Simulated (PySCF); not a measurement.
**KC (quartet): density, localisation and related maps**

```yaml
atoms:
  - { symbol: K, position_ang: [0.0000, 0.0000, -0.5929] }
  - { symbol: C, position_ang: [0.0000, 0.0000, 1.9251] }
```

Method: PBE0/6-311G(d,p), non-relativistic, at a bond length of 2.518 Å in PySCF 2.14.0.

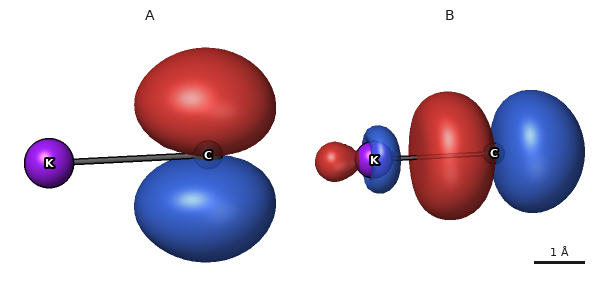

Figure 1. Two frontier α-spin orbitals, each drawn at the value that holds 80 % of its norm (blue and red are the two phases), in no order; of a degenerate pair one member is drawn.

### Name the orbitals and rank them from lowest to highest energy.

Orbital B: σ, occupied in this spin, −4.09 eV; mainly on C (85 %).
Orbital A: π, occupied in this spin, −3.98 eV; mainly on C (95 %).

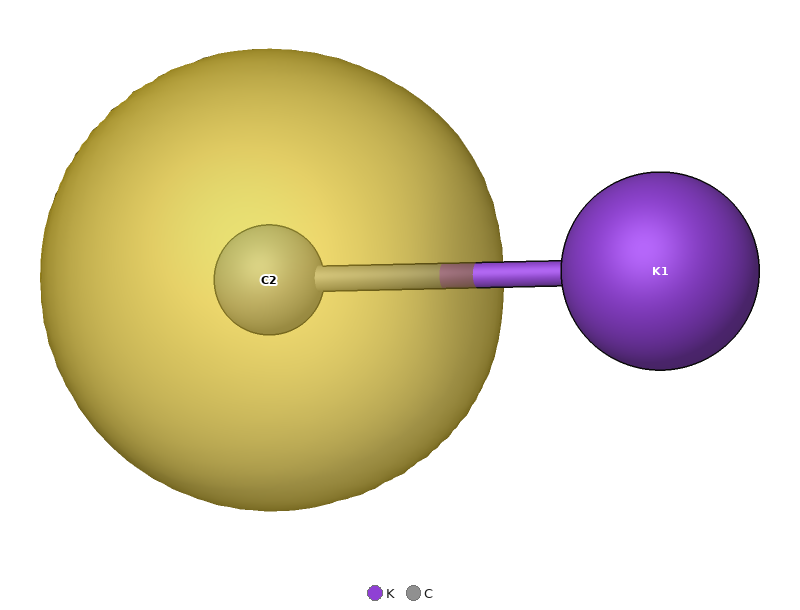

Figure 2. Isosurfaces of the spin density (α minus β) at +0.05 (yellow) and −0.05 e/Å³ (cyan), seen from one side.

### Describe the spin distribution.

The unpaired spin (3 electrons) lies mostly on C2 (about 2.7) and K1 (about 0.3), in electrons by Hirshfeld's partition. Only one sign reaches the isovalue.

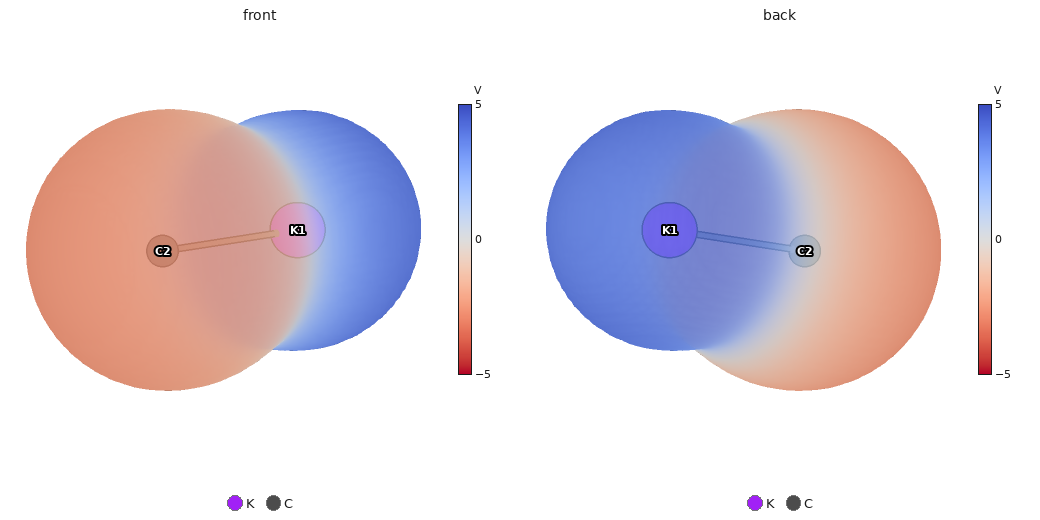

Figure 3. The electrostatic potential painted on the density surface at 0.002 e/bohr³, seen from the front and from behind; red is negative and blue positive.

### Describe the electrostatic potential map.

The most negative region (about −2.6 V) lies over C2, the most positive (about +3.9 V) over K1.

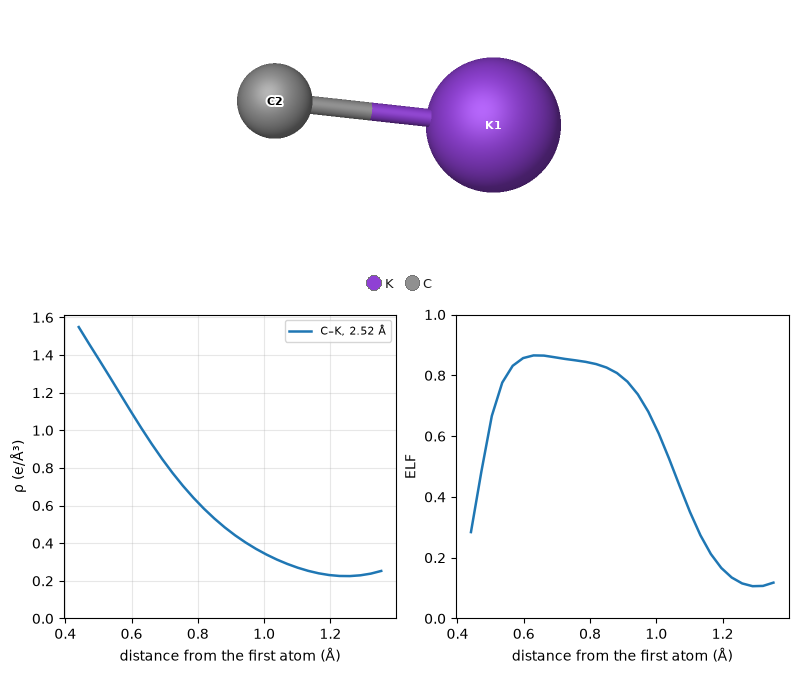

Figure 4. Electron density and electron localisation function along straight lines between neighbouring atoms. The curves leave out the atomic cores. The structure is drawn too.

### What can be read from the curves?

C–K (2.52 Å): ρ is about 0.23 e/Å³ halfway; the ELF is about 0.10 at the midpoint.
